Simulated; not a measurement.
Run report: C₂H₉BOSn, nudged elastic band (part 2 of 2)

Continued. System: C₂H₉BOSn, SMILES [BH2][SnH]([CH3])[O]C. Method: RKS PBE0-D4/def2-SVP. It belongs to a series of runs on one base structure; here: band between the two ends.

Geometry of the input (Å):
```
B  -1.1830  1.8785  0.8202
Sn -0.2915  -0.1839  0.9743
C  1.8636  -0.2256  0.9146
O  -0.9222  -1.3002  -0.5692
C  -0.6666  -0.8975  -1.8738
H  -1.8031  2.2176  -0.1588
H  -1.0493  2.6763  1.7180
H  -0.8696  -1.1019  2.3035
H  2.2361  0.2881  0.0176
H  2.1970  -1.2726  0.8942
H  2.2759  0.2674  1.8067
H  -1.0477  0.1200  -2.1094
H  0.4134  -0.9034  -2.1356
H  -1.1661  -1.5918  -2.5735
```

Log, continued
```
NEB iter  30: max|band force component| = 9.129e-2 eV/Å  barrier→ = 0.0352 eV  barrier← = 0.0465 eV  CI = image 4  Δτ_max = 0.0132 Å  (205 SCF iters)
the calculation of the forces begins
reference -10764.39910975 eV, -395.5843709114 hartree; 28, 28 occupied and 99, 99 virtual orbitals, 1492 factors
1492 factors; integrals over basis functions are off by at most 4.1e-4 eV
mean field -10764.35585201 eV, -395.5827812190 hartree, gradient 1.7e-5 eV, S^2 0.000000; 1 other end points of the search recorded, 0 dependent functions left out
the calculation of the forces begins
reference -10764.35588640 eV, -395.5827824828 hartree; 28, 28 occupied and 99, 99 virtual orbitals, 1492 factors
NEB iter  31: max|band force component| = 1.027e-2 eV/Å  barrier→ = 0.0352 eV  barrier← = 0.0466 eV  CI = image 4  Δτ_max = 0.0000 Å  (374 SCF iters)
```

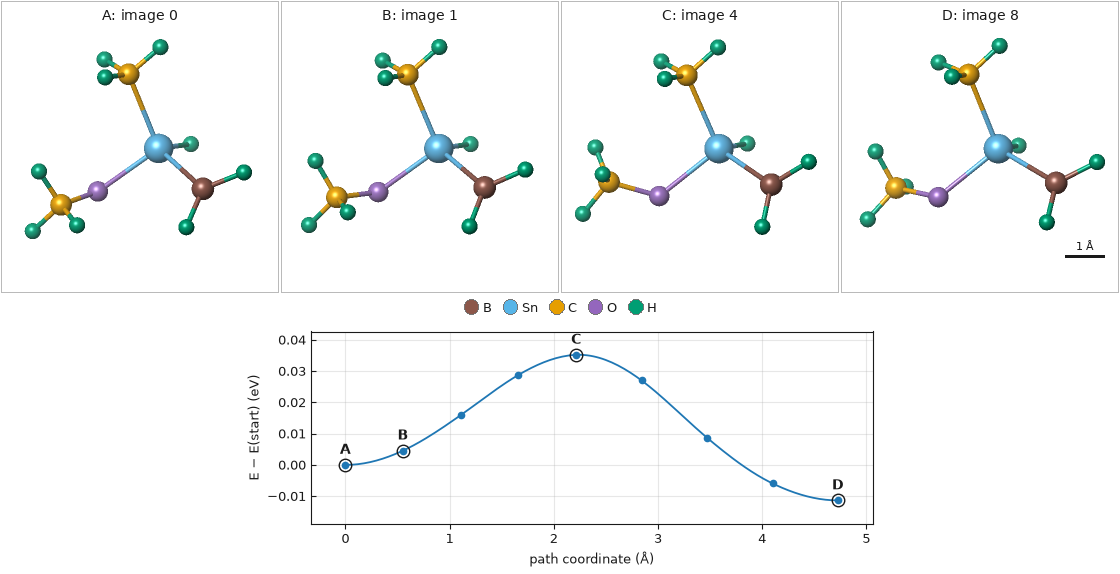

Fig. 1: Images of the last band (counted from 0; ball-and-stick, seen at a tilt) above the energy along the path; the line is a cubic interpolation that uses the forces. The highest image is number 4, 0.035 eV above the start and 0.047 eV above the end (the climbing image); the end lies 0.011 eV below the start. The path is 4.73 Å long. The band converged in 31 iterations.

```
Total energy: -10764.59337405 eV, -395.5915099930 hartree
Atom 0 at    -1.283091     2.047017     1.166348 Å, force     0.003100    -0.003183    -0.000316 eV/Å
Atom 1 at    -0.434056    -0.018196     0.900290 Å, force    -0.000215     0.000198     0.000057 eV/Å
Atom 2 at     1.708438    -0.095048     0.668530 Å, force    -0.001813    -0.000163     0.000452 eV/Å
Atom 3 at    -1.218021    -0.822675    -0.762967 Å, force     0.002808     0.000718     0.000714 eV/Å
Atom 4 at    -0.434164    -1.152713    -1.861416 Å, force    -0.004350    -0.000160     0.002381 eV/Å
Atom 5 at    -2.117293     2.475695     0.407990 Å, force    -0.000605     0.000889    -0.000200 eV/Å
Atom 6 at    -0.909397     2.748858     2.076037 Å, force    -0.001189     0.001597    -0.000651 eV/Å
Atom 7 at    -0.918976    -1.103140     2.146676 Å, force     0.000078    -0.000811     0.000430 eV/Å
Atom 8 at     2.023575     0.503021    -0.197805 Å, force     0.000529    -0.000048    -0.000020 eV/Å
Atom 9 at     2.026568    -1.136483     0.520567 Å, force    -0.000352    -0.000000     0.000351 eV/Å
Atom 10 at     2.192096     0.302026     1.572561 Å, force     0.000446     0.000212    -0.000294 eV/Å
Atom 11 at     0.076080    -0.281273    -2.324798 Å, force    -0.000962     0.000415    -0.000247 eV/Å
Atom 12 at     0.354008    -1.902969    -1.639597 Å, force     0.000061     0.000727    -0.000759 eV/Å
Atom 13 at    -1.078666    -1.593218    -2.643718 Å, force     0.002464    -0.000389    -0.001898 eV/Å
Dipole moment:     0.362974     0.254917     0.176083 e Å
this run last wrote the band of iteration 31 to [file]; this run last wrote the band within `neb.f_tol` of iteration 27 to [file]
```

The last band as extended XYZ (Å, eV, eV/Å)
```
14
Properties=species:S:1:pos:R:3:forces:R:3 image=0 energy=-10764.62853
B    -1.1830    1.8785    0.8202    0.0007   0.0090   0.0010
Sn   -0.2915   -0.1839    0.9743   -0.0008  -0.0003   0.0048
C     1.8636   -0.2256    0.9146    0.0013  -0.0006   0.0022
O    -0.9222   -1.3002   -0.5692    0.0009  -0.0018   0.0080
C    -0.6666   -0.8975   -1.8738   -0.0045   0.0011  -0.0105
H    -1.8031    2.2176   -0.1588    0.0037   0.0000   0.0077
H    -1.0493    2.6763    1.7180   -0.0031  -0.0074  -0.0095
H    -0.8696   -1.1019    2.3035    0.0012  -0.0001  -0.0010
H     2.2361    0.2881    0.0176   -0.0012   0.0004  -0.0004
H     2.1970   -1.2726    0.8942   -0.0005   0.0006  -0.0001
H     2.2759    0.2674    1.8067   -0.0001   0.0000  -0.0013
H    -1.0477    0.1200   -2.1094    0.0004  -0.0023  -0.0002
H     0.4134   -0.9034   -2.1356   -0.0006  -0.0010   0.0025
H    -1.1661   -1.5918   -2.5735    0.0027   0.0022  -0.0032
14
Properties=species:S:1:pos:R:3:forces:R:3 image=1 energy=-10764.62396
B    -1.2129    1.9257    0.9118    0.0007  -0.0011  -0.0039
Sn   -0.3423   -0.1502    0.9723    0.0027  -0.0001   0.0012
C     1.8093   -0.2024    0.8333    0.0011  -0.0018   0.0028
O    -1.0239   -1.2319   -0.5744    0.0011  -0.0040   0.0016
C    -0.5902   -0.9570   -1.8651   -0.0036   0.0020  -0.0009
H    -1.8768    2.3008   -0.0236    0.0023  -0.0021  -0.0045
H    -1.0219    2.6944    1.8243   -0.0016  -0.0007  -0.0028
H    -0.8854   -1.0928    2.2994    0.0005   0.0004   0.0009
H     2.1519    0.3461   -0.0551    0.0017  -0.0011   0.0017
H     2.1364   -1.2489    0.7585    0.0013  -0.0008   0.0019
H     2.2564    0.2526    1.7287    0.0009  -0.0004   0.0020
H    -0.7706    0.0925   -2.1851   -0.0079   0.0019   0.0031
H     0.4921   -1.1563   -2.0180    0.0007   0.0065  -0.0038
H    -1.1351   -1.6019   -2.5781    0.0002   0.0012   0.0007
14
Properties=species:S:1:pos:R:3:forces:R:3 image=3 energy=-10764.59976
B    -1.2564    2.0183    1.1056   -0.0022  -0.0014  -0.0055
Sn   -0.4199   -0.0633    0.9270    0.0024  -0.0003   0.0016
C     1.7242   -0.1401    0.7078    0.0007  -0.0033   0.0029
O    -1.1844   -0.9833   -0.6843    0.0075  -0.0159   0.0032
C    -0.4688   -1.0877   -1.8705   -0.0106   0.0069   0.0040
H    -2.0418    2.4514    0.2988    0.0023  -0.0023  -0.0051
H    -0.9240    2.7272    2.0260    0.0008   0.0010  -0.0014
H    -0.9219   -1.0938    2.2088   -0.0004   0.0040   0.0024
H     2.0391    0.4164   -0.1860    0.0004  -0.0014   0.0014
H     2.0460   -1.1864    0.6116    0.0009  -0.0016   0.0011
H     2.2040    0.3032    1.5922    0.0005  -0.0011   0.0009
H    -0.2126   -0.1079   -2.3281   -0.0054   0.0066  -0.0015
H     0.4831   -1.6505   -1.7673    0.0028   0.0062  -0.0016
H    -1.0793   -1.6327   -2.6131    0.0004   0.0026  -0.0025
14
Properties=species:S:1:pos:R:3:forces:R:3 image=4 energy=-10764.59334
B    -1.2831    2.0470    1.1663    0.0031  -0.0032  -0.0003
Sn   -0.4341   -0.0182    0.9003   -0.0002   0.0002   0.0001
C     1.7084   -0.0950    0.6685   -0.0018  -0.0002   0.0005
O    -1.2180   -0.8227   -0.7630    0.0028   0.0007   0.0007
C    -0.4342   -1.1527   -1.8614   -0.0043  -0.0002   0.0024
H    -2.1173    2.4757    0.4080   -0.0006   0.0009  -0.0002
H    -0.9094    2.7489    2.0760   -0.0012   0.0016  -0.0007
H    -0.9190   -1.1031    2.1467    0.0001  -0.0008   0.0004
H     2.0236    0.5030   -0.1978    0.0005   0.0000   0.0000
H     2.0266   -1.1365    0.5206   -0.0004   0.0000   0.0004
H     2.1921    0.3020    1.5726    0.0004   0.0002  -0.0003
H     0.0761   -0.2813   -2.3248   -0.0010   0.0004  -0.0002
H     0.3540   -1.9030   -1.6396    0.0001   0.0007  -0.0008
H    -1.0787   -1.5932   -2.6437    0.0025  -0.0004  -0.0019
14
Properties=species:S:1:pos:R:3:forces:R:3 image=5 energy=-10764.60153
B    -1.2816    2.0850    1.2265   -0.0038   0.0068   0.0004
Sn   -0.4382    0.0375    0.8539   -0.0028   0.0016  -0.0017
C     1.7059   -0.0690    0.6575    0.0013   0.0017  -0.0007
O    -1.2025   -0.5691   -0.8996    0.0040   0.0068  -0.0052
C    -0.4262   -1.2060   -1.8601   -0.0017  -0.0006   0.0020
H    -2.1423    2.5261    0.5061   -0.0034  -0.0012   0.0021
H    -0.8825    2.7666    2.1401    0.0033  -0.0045   0.0078
H    -0.9523   -1.1350    2.0105    0.0018  -0.0025  -0.0050
H     2.0480    0.5700   -0.1684    0.0014   0.0044  -0.0002
H     2.0084   -1.1065    0.4574   -0.0012   0.0035  -0.0035
H     2.1800    0.2670    1.5909   -0.0002   0.0012  -0.0008
H     0.3404   -0.5437   -2.3151    0.0112  -0.0107  -0.0003
H     0.1089   -2.1049   -1.4871   -0.0096  -0.0076   0.0066
H    -1.0792   -1.5471   -2.6839   -0.0005   0.0012  -0.0015
14
Properties=species:S:1:pos:R:3:forces:R:3 image=7 energy=-10764.63446
B    -1.2506    2.1280    1.2710   -0.0011  -0.0009   0.0012
Sn   -0.3954    0.1244    0.7372    0.0000   0.0004  -0.0005
C     1.7559   -0.0057    0.7000    0.0015   0.0015  -0.0001
O    -1.0100   -0.2308   -1.1381    0.0037   0.0032  -0.0023
C    -0.4892   -1.2966   -1.8629   -0.0017  -0.0018   0.0003
H    -2.0266    2.6747    0.5276    0.0023   0.0015  -0.0004
H    -0.9422    2.6772    2.3014   -0.0026  -0.0027   0.0031
H    -1.0093   -1.1761    1.6956    0.0012  -0.0007  -0.0036
H     2.1641    0.7045   -0.0325    0.0012   0.0035   0.0008
H     2.0610   -1.0242    0.4216    0.0022   0.0028  -0.0011
H     2.1628    0.2289    1.6941    0.0004   0.0016   0.0004
H     0.5928   -1.1873   -2.0895    0.0010  -0.0078   0.0034
H    -0.6146   -2.2806   -1.3624   -0.0088  -0.0019   0.0004
H    -1.0116   -1.3654   -2.8343    0.0006   0.0012  -0.0015
14
Properties=species:S:1:pos:R:3:forces:R:3 image=8 energy=-10764.63989
B    -1.2220    2.1336    1.2612   -0.0034  -0.0031  -0.0016
Sn   -0.3546    0.1453    0.6926   -0.0030   0.0008  -0.0019
C     1.7982    0.0355    0.7353    0.0019  -0.0016  -0.0032
O    -0.8973   -0.1571   -1.2136    0.0075  -0.0107  -0.0024
C    -0.5549   -1.3383   -1.8625   -0.0026   0.0059   0.0037
H    -1.8443    2.7811    0.4569    0.0005   0.0008  -0.0038
H    -1.0675    2.5770    2.3737    0.0025   0.0005   0.0046
H    -1.0003   -1.1918    1.5768    0.0018   0.0005   0.0000
H     2.2260    0.8177    0.0930   -0.0003  -0.0005   0.0020
H     2.1261   -0.9479    0.3702   -0.0010   0.0016   0.0008
H     2.1621    0.1735    1.7636    0.0006   0.0007   0.0017
H     0.5417   -1.4891   -1.9596   -0.0063   0.0013   0.0022
H    -0.9620   -2.2474   -1.3700    0.0031   0.0045  -0.0015
H    -0.9641   -1.3211   -2.8888   -0.0012  -0.0007  -0.0007
```

Summary

| quantity | value |
| --- | --- |
| outcome | converged |
| highest image above the start | 0.035 eV |
| highest image above the end | 0.047 eV |
| wall time | 13 min (CPU time 25 min) |
| peak memory | 0.36 GiB |

Remarks

Whether the highest image is a saddle point, and of what order, was not checked.

Hardware used: 2 threads of Arm Neoverse V2. The host was shared with other jobs. The program was a development build.
